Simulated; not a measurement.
# Ni₅Au: single-point calculation

The run: single-point calculation of Ni₅Au (6 atoms in the cell). Method and program: DFT, LDA, plane waves, PAW, no spin polarisation.

The structure is a generated one, with these elements put on the sites of a known structure type; it need not be a known phase. Figures and captions count atoms from 1; the log counts them from 0 in places.

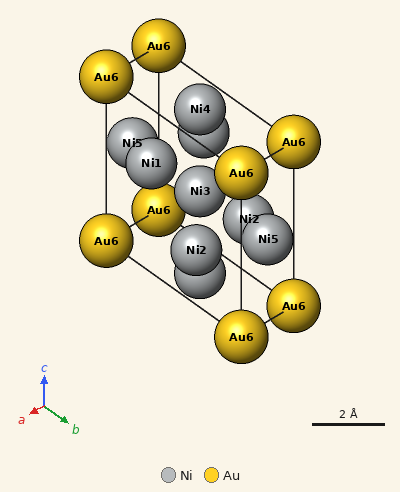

*The structure (spheres-only view of the reduced cell, seen slightly off an axis; atoms are numbered from 1 in the order of the input).*

The input
```yaml
crystal:
  lattice:
    - [2.352728, 4.075041, 0.0]
    - [-2.352728, 4.075041, 0.0]
    - [0.0, 0.0, 3.739198]
  atoms:
    - { symbol: Ni, position: [0.3333, 0.3334, 0.0] }
    - { symbol: Ni, position: [0.6666, 0.6667, 0.0] }
    - { symbol: Ni, position: [0.5, 0.5, 0.5] }
    - { symbol: Ni, position: [0.5, 0.0, 0.5] }
    - { symbol: Ni, position: [0.0, 0.5, 0.5] }
    - { symbol: Au, position: [0.0, 0.0, 0.0] }
  symmetry: { detect: false }
kpoints:
  mp_grid: { grid: [5, 5, 5], shift: [0, 0, 0] }
magnetization:
  spin_polarized: false
scf:
  occupations: { method: fermi_dirac, width: 0.0187 }
  mixing: { algorithm: anderson, beta: 0.1 }
hamiltonian:
  pseudopotentials: { kind: paw }
  xc: lda
basis:
  ecutwfc: 420
output:
  forces: true
  stress: true
  eigenvalues: true
```

Machine: 1 thread of Intel Xeon @ 2.90GHz (Ice Lake), 192 GiB of memory available, shared host.

Command:
```bash
dft run input.yaml --threads 1 --pin off --max-ram 2560MiB --backend cpu --events-out ev --progress --plain --runs-dir out
```

The program's output
```
Engine: dft, x86_64-unknown-linux-gnu
Pseudopotentials: kind: paw
Pseudopotential: Ni, paw, valence charge 18, recommended cutoff 420 eV (normal), Ni.paw
Pseudopotential: Au, paw, valence charge 19, recommended cutoff 420 eV (normal), Au.paw
Functional definition: SPW92
  exchange = slater_x
  correlation = pw_c
Crystal: 6 atoms, lattice volume = 71.699 Å³
Basis set: ecut = 420 eV, 1375 PW (Γ)
Bands: 66, of which v1, the nominal top of the filled ones, is band 55 counted from 1 (54 counted from 0)
Symmetry: 1 space group operations
k-points: 63 of 125 (time reversal used)
Non-local potential: Ni, projectors of the file, l = 0: 3, l = 1: 2, l = 2: 3, l = 3: 1
Non-local potential: Au, projectors of the file, l = 0: 3, l = 1: 2, l = 2: 2, l = 3: 1
PAW form: soft (Blöchl's): semilocal exchange-correlation on the pseudo side does not see the compensation charge
PAW frozen core: Ni, regenerated for the run's functional, and the local potential with it (the file was generated under x = pbe(κ = 0.804, μ = 0.2195149727645171), c = pbe(β = 0.06672455060314922))
PAW frozen core: Au, regenerated for the run's functional, and the local potential with it (the file was generated under x = pbe(κ = 0.804, μ = 0.2195149727645171), c = pbe(β = 0.06672455060314922))
PAW one-centre angular grid: Ni, 590 points (default); XC on 64 Gauss nodes
PAW one-centre angular grid: Au, 590 points (default); XC on 64 Gauss nodes
Initial density: superposition of atomic densities (neutral atoms: chi_scale 0, normalization atom), corrected by the library's trained network
Initial wavefunctions: pseudopotential atomic-orbital guess
Functional: x = slater, c = lda
SCF iter   1: F=—  HF=-41730.039648 eV  |F-HF|=—  |Δ(HF+E_count)|=         —  Δρ=2.36e-2  dr2=1.87e-1  ethr=1.77e-3  ⟨swp⟩=5.2  Hψ=12899  notcnv=0  defer=29
preconditioner: auto → Kerker (q_TF=auto, 2.926 Å⁻¹)  [metal: Δε(μ)=0.017 eV  Ē_g=8.309 eV  σ=0.019 eV  W_gap=0.22  n_scr=26 (ndim 8)  ℏωp=34.3 eV  f_vac=0.000  D(μ)=16.71/eV (n_scr^D=330)]
SCF iter   2: F=—  HF=-41730.021443 eV  |F-HF|=—  |Δ(HF+E_count)|=   1.82e-2  Δρ=1.56e-2  dr2=6.73e-2  ethr=1.72e-4  ⟨swp⟩=2.1  Hψ=6727  notcnv=0  defer=270  κ⁻¹=1.0e0(r=1)
SCF iter   3: F=—  HF=-41730.010859 eV  |F-HF|=—  |Δ(HF+E_count)|=   1.06e-2  Δρ=7.86e-3  dr2=1.49e-2  ethr=6.18e-5  ⟨swp⟩=3.3  Hψ=7028  notcnv=0  defer=270  κ⁻¹=2.7e-2(r=2)
SCF iter   4: F=—  HF=-41730.008606 eV  |F-HF|=—  |Δ(HF+E_count)|=   2.25e-3  Δρ=4.48e-3  dr2=6.90e-3  ethr=1.37e-5  ⟨swp⟩=2.9  Hψ=6103  notcnv=0  defer=270  κ⁻¹=1.7e-4(r=3)
SCF iter   5: F=—  HF=-41730.006741 eV  |F-HF|=—  |Δ(HF+E_count)|=   1.86e-3  Δρ=1.24e-3  dr2=5.28e-4  ethr=6.33e-6  ⟨swp⟩=2.0  Hψ=6173  notcnv=0  defer=270  κ⁻¹=9.3e-7(r=4)
SCF iter   6: F=—  HF=-41730.006706 eV  |F-HF|=—  |Δ(HF+E_count)|=   3.50e-5  Δρ=1.01e-3  dr2=3.37e-4  ethr=4.84e-7  ⟨swp⟩=1.0  Hψ=3890  notcnv=0  defer=270  κ⁻¹=8.0e-7(r=5)
SCF iter   7: F=—  HF=-41730.006662 eV  |F-HF|=—  |Δ(HF+E_count)|=   4.43e-5  Δρ=2.61e-4  dr2=1.86e-5  ethr=3.10e-7  ⟨swp⟩=2.0  Hψ=6295  notcnv=0  defer=270  κ⁻¹=4.7e-7(r=6)
SCF iter   8: F=—  HF=-41730.006670 eV  |F-HF|=—  |Δ(HF+E_count)|=   7.87e-6  Δρ=2.53e-4  dr2=1.50e-5  ethr=1.71e-8  ⟨swp⟩=1.1  Hψ=3897  notcnv=0  defer=270  κ⁻¹=1.9e-7(r=7)
SCF iter   9: F=—  HF=-41730.006654 eV  |F-HF|=—  |Δ(HF+E_count)|=   1.62e-5  Δρ=1.66e-4  dr2=1.06e-5  ethr=1.38e-8  ⟨swp⟩=2.0  Hψ=7348  notcnv=0  defer=270  κ⁻¹=2.3e-8(r=7)
SCF iter  10: F=—  HF=-41730.006653 eV  |F-HF|=—  |Δ(HF+E_count)|=   6.76e-7  Δρ=8.02e-5  dr2=2.55e-6  ethr=9.71e-9  ⟨swp⟩=2.1  Hψ=5321  notcnv=0  defer=270  κ⁻¹=6.9e-7(r=7)
SCF iter  11: F=—  HF=-41730.006654 eV  |F-HF|=—  |Δ(HF+E_count)|=   1.22e-6  Δρ=2.64e-5  dr2=2.58e-7  ethr=2.34e-9  ⟨swp⟩=2.0  Hψ=7330  notcnv=0  defer=270  κ⁻¹=5.7e-6(r=7)
SCF iter  12: F=—  HF=-41730.006654 eV  |F-HF|=—  |Δ(HF+E_count)|=   1.54e-7  Δρ=2.68e-5  dr2=3.07e-7  ethr=9.17e-11  ⟨swp⟩=8.4  Hψ=17707  notcnv=0  κ⁻¹=7.2e-6(r=7)
SCF iter  13: F=—  HF=-41730.006654 eV  |F-HF|=—  |Δ(HF+E_count)|=   2.89e-7  Δρ=2.23e-5  dr2=1.37e-7  ethr=2.37e-10  ⟨swp⟩=2.5  Hψ=6607  notcnv=0  κ⁻¹=2.8e-5(r=7)
SCF iter  14: F=—  HF=-41730.006654 eV  |F-HF|=—  |Δ(HF+E_count)|=   5.47e-8  Δρ=1.96e-5  dr2=1.01e-7  ethr=9.17e-11  ⟨swp⟩=4.1  Hψ=14285  notcnv=0  κ⁻¹=2.7e-5(r=7)
SCF iter  15: F=—  HF=-41730.006654 eV  |F-HF|=—  |Δ(HF+E_count)|=   5.90e-9  Δρ=1.06e-5  dr2=4.81e-8  ethr=9.17e-11  ⟨swp⟩=6.0  Hψ=19037  notcnv=0  κ⁻¹=2.1e-6(r=7)
SCF iter  16: F=—  HF=-41730.006654 eV  |F-HF|=—  |Δ(HF+E_count)|=   1.73e-8  Δρ=1.03e-5  dr2=4.91e-8  ethr=4.41e-11  ⟨swp⟩=3.1  Hψ=11317  notcnv=0  κ⁻¹=4.5e-6(r=7)
SCF iter  17: F=—  HF=-41730.006654 eV  |F-HF|=—  |Δ(HF+E_count)|=   1.20e-8  Δρ=8.83e-6  dr2=3.80e-8  ethr=4.41e-11  ⟨swp⟩=3.0  Hψ=11241  notcnv=0  κ⁻¹=4.8e-6(r=7)
SCF iter  18: F=—  HF=-41730.006654 eV  |F-HF|=—  |Δ(HF+E_count)|=  7.86e-10  Δρ=7.77e-6  dr2=2.95e-8  ethr=3.48e-11  ⟨swp⟩=3.0  Hψ=11032  notcnv=0  κ⁻¹=1.9e-5(r=7)
SCF iter  19: F=-41730.006654 eV  HF=-41730.006654 eV  |F-HF|=9.40e-9  |Δ(HF+E_count)|=   3.87e-9  Δρ=6.79e-6  dr2=2.02e-8  ethr=2.71e-11  ⟨swp⟩=3.1  Hψ=11353  notcnv=0
SCF 1 converged in 19 iterations: F = -41730.006654 eV  dr2 = 2.02e-8
  greatest PAW one-centre occupation: 1.003 electrons in one spin orbital (limit 2), on the Au atom at site 5 (counted from 0), in its partial waves of l = 0
```

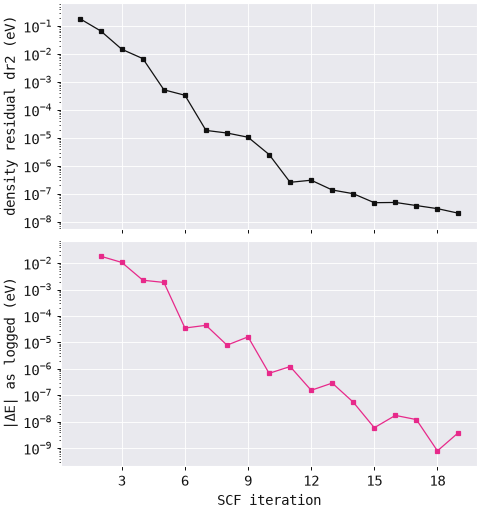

*Convergence of the self-consistent field: density residual dr2 and size of the energy change against the SCF iteration.*

The residual falls almost steadily, with no more than small rises.

```
SCF converged after 19 iterations
Stability not checked: this state was not tested for a lower state beside it, because the mixer in use, unlike msr1, does not test its closes by its own steps (another_mixer; see scf.mixing.algorithm and scf.lower_state_search)
Free energy (F): -41730.006654 eV
Harris-Foulkes:  -41730.006654 eV  (|F-HF|=9.40e-9)
Internal energy: -41729.988189 eV  (E = F + TS)
E sigma→0 (E₀):  -41729.997422 eV
Entropy (-TS):   -0.018464 eV (-3.077 meV/atom)
Fermi energy:    18.074237 eV
--- Per-component energies (eV) ---
  E_band       = -1650.322184
  E_kinetic    = 2027.192032
  E_local      = -20171.019116  (includes V_loc(G=0)·N_el)
  E_nonlocal   = 3279.888806
  E_hartree    = 8519.050636
  E_xc         = -650.891742
  E_vxc        = -824.158798  (∫ρ·V_xc dr)
  E_paw        = -17241.979829  (= ΣΔE_a)
  E_vpaw       = -3000.315913  (= ΣTr[D̂ρ^β])
  E_aug_tail   = 0.003182  (compensation charges beyond the density's cutoff)
  E_ewald      = -17494.925479
  E_core_change = 2.693320  (= ΣΔE_core)
  E_smearing   = -0.018464  (= −TS)
  E_closure    = 0.000000  (closes the sum)
  Σ components = -41730.006654   (vs F -41730.006654, Δ=0.00e0)
--- Forces (eV/Å), atoms counted from 1 ---
  atom   1  Ni     0.00138337    -0.00101933     0.00000001
  atom   2  Ni     0.00138289     0.00101934     0.00000000
  atom   3  Ni     0.00023837     0.00000002     0.00000001
  atom   4  Ni    -0.00095944     0.00069154    -0.00000000
  atom   5  Ni    -0.00095948    -0.00069156    -0.00000000
  atom   6  Au    -0.00108566    -0.00000000    -0.00000000
  max |Σ_I F_I| component: 5.48e-8 eV/Å
--- Stress (GPa, compression-positive) ---
       -9.017532      -0.000001       0.000000
       -0.000001      -9.016816      -0.000000
        0.000000      -0.000000       8.119539
  P = ⅓ Tr σ = -3.3049 GPa (-33.049 kbar)
--- Band table (eV; the first three rows and the last of 63) ---
  k-point 0: bands = ["-87.2680", "-84.2106", "-84.1600", "-84.1422", "-84.1421", "-84.1339", "-45.3919", "-45.3842", "-45.2670", "-45.1574", "-45.1573", "-45.0393", "-45.0392", "-44.9503", "-44.8792", "-44.8791", "-44.8351", "-44.8351", "-44.7278", "-44.7278", "-44.6373", "-38.6246", "-38.6245", "-38.4564", "8.8943", "12.6252", "13.0557", "13.0558", "13.3618", "13.6119", "13.6123", "14.5320", "14.9380", "14.9381", "15.0207", "15.6022", "15.6025", "15.7439", "15.7441", "15.7588", "15.7589", "15.8093", "15.8097", "16.0195", "17.1952", "17.2782", "17.2782", "17.3880", "17.5293", "17.5294", "17.8571", "17.8573", "18.3721", "18.3723", "18.4303", "19.5103", "19.7114", "20.4547", "20.4552", "22.3490", "23.2205", "23.2210", "26.9133", "30.0462", "30.0468", "30.4383"]
  k-point 1: bands = ["-87.2680", "-84.2036", "-84.1600", "-84.1422", "-84.1421", "-84.1409", "-45.4397", "-45.3598", "-45.2109", "-45.1527", "-45.1527", "-45.0650", "-45.0648", "-44.9836", "-44.8534", "-44.8533", "-44.8396", "-44.8395", "-44.7282", "-44.7282", "-44.6373", "-38.6245", "-38.6245", "-38.4576", "9.3550", "12.6356", "13.1991", "13.1992", "13.6652", "13.6655", "13.6805", "13.7893", "14.9022", "14.9023", "15.1812", "15.1816", "15.2792", "15.2793", "15.8434", "15.8436", "15.9693", "16.1126", "16.3162", "16.3164", "16.9253", "17.3686", "17.4920", "17.4920", "17.5153", "17.5153", "17.7285", "17.9122", "17.9124", "17.9702", "17.9704", "18.4304", "19.6033", "21.3528", "21.3532", "22.8197", "23.2431", "23.2437", "28.1345", "28.2753", "28.4667", "28.4668"]
  k-point 2: bands = ["-87.2680", "-84.1859", "-84.1600", "-84.1586", "-84.1422", "-84.1421", "-45.4941", "-45.2899", "-45.1554", "-45.1449", "-45.1448", "-45.0966", "-45.0964", "-45.0555", "-44.8471", "-44.8470", "-44.8214", "-44.8213", "-44.7288", "-44.7288", "-44.6373", "-38.6245", "-38.6244", "-38.4596", "10.5948", "12.1638", "13.2989", "13.5715", "13.5715", "13.7680", "13.7683", "14.2656", "14.2657", "14.4071", "14.8125", "14.8126", "15.4347", "15.4351", "15.5594", "16.0611", "16.2831", "16.2831", "16.3144", "16.3144", "16.3978", "17.0233", "17.0234", "17.3375", "17.4267", "17.4681", "17.4681", "17.7912", "17.7912", "18.3074", "18.3075", "18.4307", "19.2147", "23.2727", "23.3089", "23.3097", "23.3420", "23.3423", "25.8493", "25.9004", "25.9008", "26.2483"]
  k-point 62: bands = ["-87.2680", "-84.1876", "-84.1789", "-84.1422", "-84.1402", "-84.1401", "-45.3722", "-45.3557", "-45.2277", "-45.2112", "-45.1403", "-45.0654", "-45.0270", "-45.0109", "-44.8580", "-44.8492", "-44.8439", "-44.8364", "-44.7391", "-44.6981", "-44.6757", "-38.6249", "-38.6245", "-38.4576", "11.5675", "11.7509", "12.7915", "13.4561", "13.5008", "13.9208", "13.9573", "14.0749", "14.4600", "14.6314", "14.9482", "15.0871", "15.1299", "15.1935", "15.4088", "15.6921", "15.9134", "16.0674", "16.2706", "16.2797", "16.8709", "17.0852", "17.1276", "17.2284", "17.3406", "17.3713", "17.4141", "17.5371", "17.6263", "17.6710", "17.8826", "18.1019", "18.2329", "21.5378", "21.5981", "22.9438", "24.3308", "26.2946", "26.7059", "29.1964", "29.9850", "30.8783"]
```

Results in brief

| quantity | value |
| --- | --- |
| outcome | converged |
| space group (tolerance 0.01 Å) | P6/mmm (191) |
| electrons treated | 109 |
| free energy | −41730.0067 eV |
| Fermi energy | 18.074 eV |
| pressure | −3.30 GPa |
| largest force (length of the vector) | 0.002 eV/Å |
| wall time | 65 s |
| peak memory | 0.5 GiB |

Settings chosen away from the usual ones: hamiltonian.xc set to lda (from pbesol); scf.mixing.algorithm set to anderson; scf.mixing.beta set to 0.1; crystal.symmetry set to {"detect": false} (from {"tolerance": 0.0003}). The run has no spin polarisation, so a magnetic state may lie lower. Spin–orbit coupling is left out, which matters for Au.
